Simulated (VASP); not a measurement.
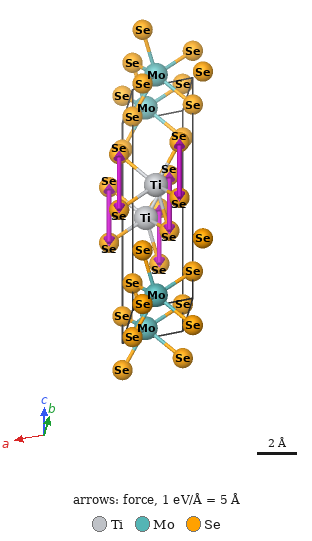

Starting geometry of crystalline TiMoSe4 (a generated structure, set up in P-6m2) with the computed forces as purple arrows. A ball-and-stick model of the cell of the calculation, repeated 1 × 2 × 1 with one cell outlined, seen from a free direction.

The run lets cell and atoms move.

The calculation used Kohn-Sham DFT of a periodic cell, PBE, VASP PAW PBE potentials, recommended in VASP 6.6.1.

Input file:
```
PREC = Normal
ENCUT = 520
EDIFF = 1E-4
ISMEAR = 0
SIGMA = 0.15
LREAL = F
LASPH = T
NELM = 60
ALGO = Fast
ISIF = 3
LWAVE = F
LCHARG = F
GGA = PE
IBRION = 2
NSW = 24
EDIFFG = -0.08
```

Launched with:
```bash
cat potpaw_PBE.64/Ti_sv/POTCAR potpaw_PBE.64/Mo_sv/POTCAR potpaw_PBE.64/Se/POTCAR > POTCAR
mpirun -np 1 vasp_std > vasp.out
```

Q: What follows when this structure is relaxed?

A: It isn't relaxed: the largest force vector, on Se atoms, is 0.73 eV/Å. The atoms end up moving mostly along the starting forces (cosine between the two patterns 0.88). The largest moves relative to the cell, 0.16 Å, are those of Se atoms. Mo and Ti stay in place. The volume changes by +7.0 %, with a = b 3.388 → 3.412 Å (+0.7 %), c 13.519 → 14.263 Å (+5.5 %). Some distances before and after: Se–Ti 2.594 → 2.563 Å, Mo–Se 2.558 → 2.564 Å. Bond angles that change, for instance: Se–Ti–Se 82.1° → 79.5°. The space group stays P-6m2 (No. 187). Over 16 geometry steps the energy falls by 79.6 meV per cell of the calculation. Largest force component: 0.73 eV/Å at the start, 0.035 eV/Å at the end. Pressure: −0.48 GPa at the start and 0.00 GPa at the end.

Limits of the set-up: without a dispersion correction the spacing of layers or molecules that only dispersion holds together is unreliable.

Time and hardware: the PBE cell relaxation behind this (6 atoms in its input) took 1.7 min (wall time) on one MPI rank of Intel Xeon 6975P-C (Granite Rapids). The host was shared with other jobs.
